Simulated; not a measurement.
## 1T-CaF2 monolayer in a perpendicular field

Wanted: the out-of-plane response of the 1T-CaF2 monolayer. A positive field points along +c.

Method: plane-wave DFT, PBE-D3(BJ), built-in PAW (set soft_1); PAW set soft_1.

**1. The structure**

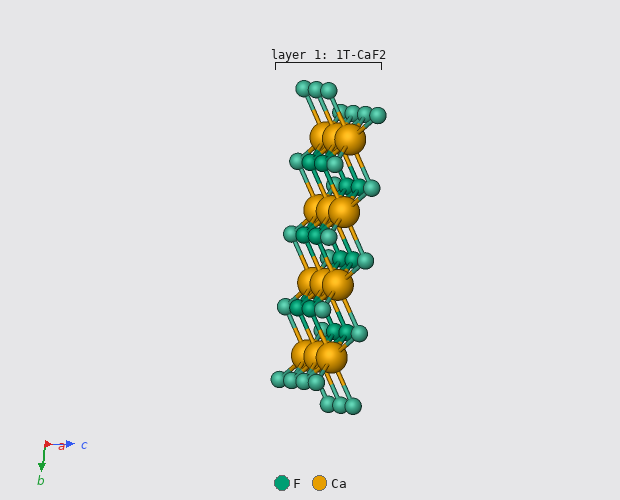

The starting structure, seen from the side, with the c axis across the page (fluorine teal, calcium orange). 2×3×1 cells are drawn. Some periodic images of atoms are drawn too.

The cell holds 3 atoms: 2 F and 1 Ca. Its edges and angles: a = 3.580 Å, b = 3.580 Å, c = 34.638 Å, α = 90.0°, β = 90.0°, γ = 120.0°. Vacuum lies along c.

**2. Relaxation**

The starting cell is a guess, so the in-plane lattice and the atoms are relaxed first, with the slab cut off from its images along the normal.

Contents of input.yaml:

```yaml
crystal:
  lattice:
    - [3.58, 0.0, 0.0]
    - [-1.79, 3.1003709455, 0.0]
    - [0.0, 0.0, 34.6379452315]
  atoms:
    - { symbol: F, position: [0.6666666667, 0.3333333333, 0.4734691937] }
    - { symbol: Ca, position: [0.0, 0.0, 0.5] }
    - { symbol: F, position: [0.3333333333, 0.6666666667, 0.5265308063] }
  periodic: [true, true, false]
kpoints:
  mp_grid: { grid: [12, 12, 1] }
hamiltonian:
  xc: pbe
  dispersion: d3bj
  pseudopotentials: { kind: paw, paw: { folder: soft_1 } }
scf:
  occupations: { method: fermi_dirac, width: 0.05 }
  convergence: { dr2_threshold: 1.0e-09 }
relax:
  f_tol: 0.004
  max_steps: 90
  cell: {}
output:
  write_potential: true
  write_density: true
  volumetric_format: npy
```

Command:

```
$ dft run input.yaml --threads 2 --pin off --max-ram 3072MiB --backend cpu --events-out ev --progress --plain --runs-dir out
```

Numbers of over 12 decimals in the logs are rounded to 6 here.

Output:

```text
Warning: relax.cell: scf.convergence.dr2_threshold = 1e-9 eV is looser than the 2.14076305923e-10 eV advised for a relaxation that steers and ends on the stress (1e-10 eV for each atom of the cell: 3, times the square of relax.cell.stress_2d_tol = 0.05 N/m over 11.8 Å (the atoms' height at the walk's start and 5 Å past either face), 4.224e-2 GPa, over a crystal's default 0.05). What an SCF threshold leaves in a stress goes as its square root, and in the free energy as the threshold itself, and one threshold admits the most on a small cell: [figures from the program's tests cut] Set scf.convergence.dr2_threshold to 2.14076305923e-10 eV or tighter. [rest of the remark cut]
Engine: dft, x86_64-unknown-linux-gnu
Pseudopotentials: kind: paw
Pseudopotential: F, paw, valence charge 7, recommended cutoff 420 eV (normal), soft_1/F.paw
Pseudopotential: Ca, paw, valence charge 10, recommended cutoff 420 eV (normal), soft_1/Ca.paw
Functional definition: PBE
  parameter kappa = 0.804
  parameter beta = 0.066725
  exchange = pbe_x(kappa = kappa, mu = beta*pi^2/3)
  correlation = pbe_c(beta = beta)
Crystal: 3 atoms, lattice volume = 384.458 Å³
Basis set: ecut = 420 eV, 7405 PW (Γ), exchange–correlation on 48×48×480 points (8 copies of the dense FFT grid, shifted against one another)
Bands: 16, of which v1, the nominal top of the filled ones, is band 12 counted from 1 (11 counted from 0)
Symmetry: 12 space group operations
Space group: P-3m1 (ITA 164), of the structure as read, at distance tolerance 7.3e-5 Å
k-points: 19 of 144
Non-local potential: F, projectors of the file, l = 0: 2, l = 1: 2, l = 2: 1
Non-local potential: Ca, projectors of the file, l = 0: 3, l = 1: 2, l = 2: 2
PAW form: soft (Blöchl's): semilocal exchange-correlation on the pseudo side does not see the compensation charge
PAW one-centre angular grid: F, 110 points (default); XC on 64 Gauss nodes
PAW one-centre angular grid: Ca, 110 points (default); XC on 64 Gauss nodes
Initial density: superposition of atomic densities (neutral atoms: chi_scale 0, normalization atom)
Initial wavefunctions: pseudopotential atomic-orbital guess
Functional: x = pbe(κ = 0.804, μ = 0.219515), c = pbe(β = 0.066725)
SCF iter   1: F=—  HF=-3441.460696 eV  |F-HF|=—  |Δ(HF+E_count)|=         —  Δρ=3.89e-2  dr2=5.92e0  ethr=3.10e-3  ⟨swp⟩=19.8  Hψ=3931  notcnv=0
preconditioner: auto → Resta (q_TF=auto, 1.718 Å⁻¹)  ε∞=1.2  [insulator: Δε(μ)=9.930 eV  Ē_g=19.533 eV  σ=0.050 eV  W_gap=1.00  n_scr=18 (ndim 8)  ℏωp=8.9 eV  f_vac=0.822  D(μ)=0.00/eV (n_scr^D=0)  ε∞_Penn≈1.2  vacuum switching on, ρ_ref=2.8e-2 e/Å³]
SCF iter   2: F=—  HF=-3439.916704 eV  |F-HF|=—  |Δ(HF+E_count)|=    1.54e0  Δρ=2.57e-2  dr2=1.16e0  ethr=3.10e-3  ⟨swp⟩=4.0  Hψ=952  notcnv=0
SCF iter   3: F=—  HF=-3439.630752 eV  |F-HF|=—  |Δ(HF+E_count)|=   2.86e-1  Δρ=5.11e-3  dr2=1.30e-1  ethr=3.10e-3  ⟨swp⟩=3.2  Hψ=714  notcnv=0
SCF iter   4: F=—  HF=-3439.615328 eV  |F-HF|=—  |Δ(HF+E_count)|=   1.54e-2  Δρ=1.42e-3  dr2=3.93e-3  ethr=5.43e-4  ⟨swp⟩=4.7  Hψ=770  notcnv=0  defer=1
SCF iter   5: F=—  HF=-3439.616094 eV  |F-HF|=—  |Δ(HF+E_count)|=   7.66e-4  Δρ=3.24e-4  dr2=2.44e-4  ethr=1.64e-5  ⟨swp⟩=3.6  Hψ=757  notcnv=0
SCF iter   6: F=—  HF=-3439.616173 eV  |F-HF|=—  |Δ(HF+E_count)|=   7.89e-5  Δρ=1.38e-4  dr2=5.89e-5  ethr=1.02e-6  ⟨swp⟩=3.0  Hψ=626  notcnv=0
SCF iter   7: F=—  HF=-3439.616129 eV  |F-HF|=—  |Δ(HF+E_count)|=   4.39e-5  Δρ=2.02e-5  dr2=1.23e-6  ethr=2.46e-7  ⟨swp⟩=2.6  Hψ=475  notcnv=0
SCF iter   8: F=—  HF=-3439.616171 eV  |F-HF|=—  |Δ(HF+E_count)|=   4.21e-5  Δρ=6.12e-6  dr2=1.15e-7  ethr=5.14e-9  ⟨swp⟩=2.4  Hψ=565  notcnv=0
SCF iter   9: F=-3439.616171 eV  HF=-3439.616171 eV  |F-HF|=1.85e-10  |Δ(HF+E_count)|=   3.07e-8  Δρ=2.68e-7  dr2=2.25e-10  ethr=4.17e-12  ⟨swp⟩=9.5  Hψ=2631  notcnv=0
SCF 1 converged in 9 iterations: F = -3439.616171 eV  dr2 = 2.25e-10
  greatest PAW one-centre occupation: 0.995 electrons in one spin orbital (limit 2), on the Ca atom at site 1 (counted from 0), in its partial waves of l = 0
relax step   1: F+E_penalty+E_count = -3439.61617106 eV  Δ(F+E_penalty+E_count) = +0.000e0 eV  max|allowed force component| = 3.077e-1 eV/Å  Δτ_max = 0.0000 Å  P = +1.061 N/m  Ω = 384.458 Å³  fix = [c, alpha, beta]  reactions: c +0.000 N/m  (9 SCF iters, accepted)
Crystal: 3 atoms, lattice volume = 383.954 Å³
Basis set: ecut = 420 eV, 7381 PW (Γ), exchange–correlation on 48×48×480 points (8 copies of the dense FFT grid, shifted against one another)
Initial density: handed on by an earlier stage of this run
Initial wavefunctions: those handed on with the density
iter 1 solved again at ethr=1.00e-4 eV; its pass at ethr=3.10e-3 eV (dr2=2.41e-2 eV) is discarded
SCF iter   1: F=—  HF=-3439.642633 eV  |F-HF|=—  |Δ(HF+E_count)|=         —  Δρ=1.82e-3  dr2=2.41e-2  ethr=1.00e-4  ⟨swp⟩=2.1  Hψ=2250  notcnv=0
preconditioner: auto → Resta (q_TF=auto, 1.719 Å⁻¹)  ε∞=1.3  [insulator: Δε(μ)=7.088 eV  Ē_g=17.676 eV  σ=0.050 eV  W_gap=1.00  n_scr=18 (ndim 8)  ℏωp=8.9 eV  f_vac=0.858  D(μ)=0.00/eV (n_scr^D=0)  ε∞_Penn≈1.3  vacuum switching on, ρ_ref=2.3e-2 e/Å³]
SCF iter   2: F=—  HF=-3439.631935 eV  |F-HF|=—  |Δ(HF+E_count)|=   1.07e-2  Δρ=5.60e-4  dr2=1.94e-3  ethr=1.00e-4  ⟨swp⟩=2.9  Hψ=582  notcnv=0
SCF iter   3: F=—  HF=-3439.631196 eV  |F-HF|=—  |Δ(HF+E_count)|=   7.39e-4  Δρ=1.69e-4  dr2=5.45e-5  ethr=8.09e-6  ⟨swp⟩=2.6  Hψ=560  notcnv=0
SCF iter   4: F=—  HF=-3439.631182 eV  |F-HF|=—  |Δ(HF+E_count)|=   1.33e-5  Δρ=1.04e-4  dr2=2.12e-5  ethr=2.27e-7  ⟨swp⟩=2.8  Hψ=616  notcnv=0
SCF iter   5: F=—  HF=-3439.631178 eV  |F-HF|=—  |Δ(HF+E_count)|=   4.79e-6  Δρ=1.21e-5  dr2=2.61e-7  ethr=8.85e-8  ⟨swp⟩=3.3  Hψ=576  notcnv=0
SCF iter   6: F=—  HF=-3439.631222 eV  |F-HF|=—  |Δ(HF+E_count)|=   4.42e-5  Δρ=2.90e-6  dr2=3.18e-8  ethr=1.09e-9  ⟨swp⟩=3.0  Hψ=613  notcnv=0
SCF iter   7: F=-3439.631222 eV  HF=-3439.631222 eV  |F-HF|=4.67e-10  |Δ(HF+E_count)|=   1.22e-8  Δρ=5.31e-7  dr2=6.35e-10  ethr=4.17e-12  ⟨swp⟩=9.3  Hψ=2620  notcnv=0
SCF 2 converged in 7 iterations: F = -3439.631222 eV  dr2 = 6.35e-10
relax step   2: F+E_penalty+E_count = -3439.63122185 eV  Δ(F+E_penalty+E_count) = -1.505e-2 eV  max|allowed force component| = 3.321e-2 eV/Å  Δτ_max = 0.0566 Å  P = +0.188 N/m  Ω = 383.954 Å³  energy of the carried Pulay correction = +1.016e-4 eV  fix = [c, alpha, beta]  reactions: c +0.000 N/m  (7 SCF iters, accepted)
Crystal: 3 atoms, lattice volume = 385.529 Å³
iter 1 solved again at ethr=2.19e-6 eV; its pass at ethr=3.10e-3 eV (dr2=5.25e-4 eV) is discarded
[...]
SCF iter   6: F=-3439.631662 eV  HF=-3439.631662 eV  |F-HF|=4.53e-10  |Δ(HF+E_count)|=   5.61e-9  Δρ=3.21e-7  dr2=1.24e-10  ethr=4.17e-12  ⟨swp⟩=10.4  Hψ=2174  notcnv=0
SCF 3 converged in 6 iterations: F = -3439.631662 eV  dr2 = 1.24e-10
relax step   3: F+E_penalty+E_count = -3439.63166231 eV  Δ(F+E_penalty+E_count) = -4.405e-4 eV  max|allowed force component| = 2.091e-3 eV/Å  Δτ_max = 0.0094 Å  P = +0.141 N/m  Ω = 385.529 Å³  energy of the carried Pulay correction = -2.156e-4 eV  fix = [c, alpha, beta]  reactions: c +0.000 N/m  (6 SCF iters, accepted)
[...]
relax step   4: F+E_penalty+E_count = -3439.63158052 eV  Δ(F+E_penalty+E_count) = +8.179e-5 eV  max|allowed force component| = 5.151e-3 eV/Å  Δτ_max = 0.0035 Å  P = +0.035 N/m  Ω = 386.855 Å³  energy of the carried Pulay correction = -4.815e-4 eV  fix = [c, alpha, beta]  reactions: c +0.000 N/m  (5 SCF iters, accepted)
[...]
relax step   5: F+E_penalty+E_count = -3439.63154327 eV  Δ(F+E_penalty+E_count) = +3.725e-5 eV  max|allowed force component| = 8.935e-5 eV/Å  Δτ_max = 0.0003 Å  P = +0.002 N/m  Ω = 387.088 Å³  energy of the carried Pulay correction = -5.281e-4 eV  fix = [c, alpha, beta]  reactions: c +0.000 N/m  (5 SCF iters, accepted)
Basis set: ecut = 420 eV, 7423 PW (Γ), exchange–correlation on 50×50×480 points (8 copies of the dense FFT grid, shifted against one another)
Initial wavefunctions: pseudopotential atomic-orbital guess (no wavefunctions were taken with the density)
iter 1 solved again at ethr=4.68e-6 eV; its pass at ethr=3.10e-3 eV (dr2=1.12e-3 eV) is discarded
SCF iter   1: F=—  HF=-3439.632034 eV  |F-HF|=—  |Δ(HF+E_count)|=         —  Δρ=1.79e-5  dr2=1.71e-7  ethr=4.68e-6  ⟨swp⟩=3.9  Hψ=4129  notcnv=0
eigensolver tolerance schedule: the retry pair's looser diagonalisation over-reported the residual by 6568.69 of it (diagonalisation noise at an unbounded share of the residual, at the tolerance the schedule requests for it); recorded, not acted on — ethr = c·dr2/N_el stays at c = 1.0e-1
preconditioner: auto → Resta (q_TF=auto, 1.716 Å⁻¹)  ε∞=1.3  [insulator: Δε(μ)=7.135 eV  Ē_g=17.703 eV  σ=0.050 eV  W_gap=1.00  n_scr=18 (ndim 8)  ℏωp=8.9 eV  f_vac=0.858  D(μ)=0.00/eV (n_scr^D=0)  ε∞_Penn≈1.3  vacuum switching on, ρ_ref=2.3e-2 e/Å³]
SCF iter   2: F=—  HF=-3439.632086 eV  |F-HF|=—  |Δ(HF+E_count)|=   5.23e-5  Δρ=7.63e-6  dr2=4.60e-8  ethr=7.12e-10  ⟨swp⟩=4.9  Hψ=1002  notcnv=0
SCF iter   3: F=—  HF=-3439.632093 eV  |F-HF|=—  |Δ(HF+E_count)|=   6.68e-6  Δρ=3.63e-6  dr2=1.10e-8  ethr=1.92e-10  ⟨swp⟩=2.3  Hψ=454  notcnv=0
iter 4 met the thresholds in force, and the SCF goes on: an eigenvalue changes by 4.87 meV, over its tolerance of 1.06 meV (output.eigenvalues, Limitations)
SCF iter   4: F=-3439.632095 eV  HF=-3439.632095 eV  |F-HF|=7.22e-8  |Δ(HF+E_count)|=   2.12e-6  Δρ=5.21e-7  dr2=4.48e-10  ethr=4.17e-12  ⟨swp⟩=22.0  Hψ=3271  notcnv=0
iter 5 met the thresholds in force, and the SCF goes on: an eigenvalue changes by 6.91 meV, over its tolerance of 1.00 meV (output.eigenvalues, Limitations)
SCF iter   5: F=-3439.632095 eV  HF=-3439.632095 eV  |F-HF|=1.96e-8  |Δ(HF+E_count)|=   5.28e-8  Δρ=1.08e-7  dr2=1.16e-11  ethr=1.87e-12  ⟨swp⟩=7.5  Hψ=1876  notcnv=0
Mixer restart at iter 5: flushing history
SCF iter   6: F=-3439.632095 eV  HF=-3439.632095 eV  |F-HF|=1.09e-11  |Δ(HF+E_count)|=   1.97e-8  Δρ=3.55e-8  dr2=2.64e-12  ethr=1.00e-12  ⟨swp⟩=7.1  Hψ=1677  notcnv=0
the search or the solves at the SCF's close seem to have found levels that the self-consistency loop had missed (the run counts 1). By its estimate they hold under 1e-12 electrons; where the run keeps them, the occupations were computed again with them
SCF 6 converged in 6 iterations: F = -3439.632095 eV  dr2 = 2.64e-12
relax step   6: F+E_penalty+E_count = -3439.63209471 eV  Δ(F+E_penalty+E_count) = -5.514e-4 eV  max|allowed force component| = 6.419e-5 eV/Å  Δτ_max = 0.0000 Å  P = +0.017 N/m  Ω = 387.088 Å³  fix = [c, alpha, beta]  reactions: c +0.000 N/m  stress off target by 1.68e-2 N/m on what of the cell is left free  SCF on the basis re-selected at this cell (its energy is not comparable with the rows above)  (6 SCF iters)
basis re-selected at this cell: Δ(F+E_penalty+E_count) = -5.514e-4 eV, ΔP = +0.015 N/m vs the last step (what re-selecting the basis moved, of the pressure what is left beyond the Pulay correction that the steps carried, after the strain that the cell walked since its last selection, with what the two solves' SCF thresholds leave and, on support functions, any second-order correction that the steps lacked; it is no measure of the basis error at this ecutwfc). The dense FFT grid was sized anew with the basis: this SCF ran on 25×25×240 points, the steps before it on 24×24×240, so part of this shift can come from that change (see relax.cell in the input reference). [rest of the remark cut]
WARN: The output density's exchange-correlation potential varies sharply where the density is thin. Do not read a vacuum level from v_tot or v_xc, or from such a field of the output density. On a cell that repeats whose density bears no net charge and no dipole along the vacuum's axis use v_es (v_loc + v_h of the components); under efield.dipole_correction with no amplitude use v_es + v_field, which holds any externa [...]
SCF converged after 6 iterations
an eigenvalue changed by more than its tolerance at an iteration that met the thresholds in force, so the SCF went on 2 times, its first undamped step at iteration 5: the last check found none over its tolerance
Free energy (F): -3439.632095 eV
Harris-Foulkes:  -3439.632095 eV  (|F-HF|=1.09e-11)
Internal energy: -3439.632095 eV  (E = F + TS)
E sigma→0 (E₀):  -3439.632095 eV
Fermi energy:    -5.187708 eV
--- Per-component energies (eV) ---
  E_band       = -470.154296
  E_kinetic    = 651.096262
  E_local      = -37696.620793  (includes V_loc(G=0)·N_el)
  E_nonlocal   = 264.228787
  E_hartree    = 18443.762963
  E_xc         = -283.656961
  E_vxc        = -358.497852  (∫ρ·V_xc dr)
  E_paw        = -1275.246108  (= ΣΔE_a)
  E_vpaw       = -217.887922  (= ΣTr[D̂ρ^β])
  E_aug_tail   = 0.001381  (compensation charges beyond the density's cutoff)
  E_ewald      = 16457.020721
  E_disp       = -0.218345  (pairwise vdW)
  E_smearing   = -0.000000  (= −TS)
  E_closure    = -0.000000  (closes the sum)
  Σ components = -3439.632095   (vs F -3439.632095, Δ=0.00e0)
--- Forces (eV/Å), atoms counted from 1 ---
  atom   1  F     -0.00000000    -0.00000000     0.00006419
  atom   2  Ca     0.00000000    -0.00000000     0.00000000
  atom   3  F      0.00000000     0.00000000    -0.00006419
  max |Σ_I F_I| component: 4.63e-18 eV/Å
--- 2D stress c σ (N/m, compression-positive) ---
        0.016781       0.000000       0.000000
        0.000000       0.016781       0.000000
        0.000000       0.000000       0.000000
  P = ½ c Tr σ = 0.0168 N/m
--- Band table (eV; the first three rows and the last of 19) ---
  k-point 0: bands = [... 8 lower, -10.0039, -9.0279, -9.0160, -9.0160, -1.7120 (-1.7120°), -0.6789 (-0.6789°), 0.1178, 0.2034]
  k-point 1: bands = [... 8 lower, -9.9921, -9.0758, -9.0372, -8.9960, -1.5730 (-1.5730°), -0.6017 (-0.6017°), 0.2264, 0.3003]
  k-point 2: bands = [... 8 lower, -9.9763, -9.2024, -9.0962, -8.9259, -1.1949 (-1.1949°), -0.3858 (-0.3858°), 0.3559, 0.5476]
  k-point 18: bands = [... 8 lower, -9.9121, -9.1478, -9.1171, -9.1171, 0.1865, 0.4547, 0.4547, 1.9619]
  ° read free of the cell's end (the report's vacuum.weakly_bound_levels)
--- Relaxed structure (5 steps of the walk, 5 accepted, 1 SCFs on fresh bases) ---
  F+E_penalty+E_count = -3439.63209471 eV   max|allowed force component| = 6.419e-5 eV/Å   (the final SCF, on the basis selected at the relaxed cell)
  cell:  # Å, volume = 387.0878 Å³
    - [3.592223, 0.0, 0]
    - [-1.796112, 3.110957, 0]
    - [0, 0, 34.6379452315]
  atoms:
    - { symbol: F, position: [0.666667, 0.333333, 0.472198] }
    - { symbol: Ca, position: [0, 0, 0.500000] }
    - { symbol: F, position: [0.333333, 0.666667, 0.527802] }
```

Wall time 22 s (2 threads of Intel Xeon Platinum 8259CL at 2.50GHz (Skylake/Cascade Lake), shared host); peak memory 0.81 GiB; 43 s of CPU time.

The steps of the relaxation:

```tsv
step	energy less that of the first step (eV)	largest force component (eV/Å)	volume (Å³)
1	0.0000	0.3077	384.46
2	-0.0151	0.0332	383.95
3	-0.0155	0.0021	385.53
4	-0.0154	0.0052	386.85
5	-0.0154	0.0001	387.09
6*	-0.0159	0.0001	387.09
```

Relaxation steps marked * repeat the geometry before them on a plane-wave basis chosen anew for their cell, so energy and pressure can jump there.

Forces are held to the 12 operations that the run works with; a distortion that breaks them can't arise in this run.

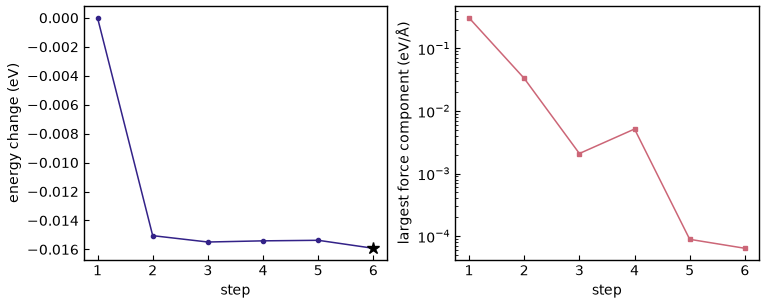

Energy and largest force along the relaxation. Stars mark steps on a basis chosen anew.

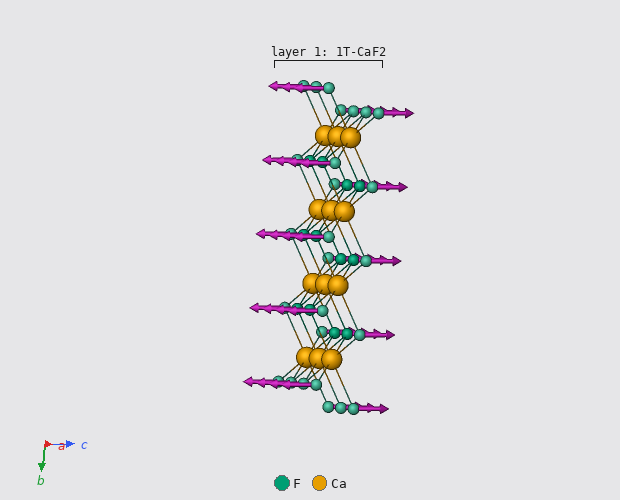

Displacements in the relaxation, exaggerated, measured against the changing cell; the longest in the cell stands for 0.04 Å. 2×3×1 cells are drawn. Some periodic images of atoms are drawn too.

```tsv
cell as run	before	after	change
a (Å)	3.580	3.592	+0.3 %
b (Å)	3.580	3.592	+0.3 %
```

The atoms that moved most (Å, along periodic axes as changes of fractional coordinates times the final cell, across vacuum about the mean position):

```tsv
atom	dx	dy	dz	length
F3	0.000	0.000	0.044	0.044
F1	0.000	0.000	-0.044	0.044
```

Final coordinates:

```xyz
3
Lattice="3.5922 0.0000 0.0000 -1.7961 3.1110 0.0000 0.0000 0.0000 34.6379" Properties=species:S:1:pos:R:3
F     1.7961    1.0370   16.3560
Ca    0.0000    0.0000   17.3190
F     0.0000    2.0740   18.2820
```

This step gave:

```yaml
gap_on_the_k_mesh: 7.134 eV
```

The lattice constant a goes from 3.580 to 3.592 Å.

(Continued in part 2 of 2.)

[Logs are printed without paths, hosts, clocks, repeated set-up lines and the standing remarks that a program may print on its own settings, such as how far it seeks lower states.]

[Hosts, paths, dates, database ids (printed as entryN), source tags and the programs' standing remarks are cut or masked in the printed files.]

[Maps of the electrostatic potential energy from the program leave out the sawtooth potential of an applied field or a dipole correction, so their vacuum need not be flat; planar profiles and work functions include it.]
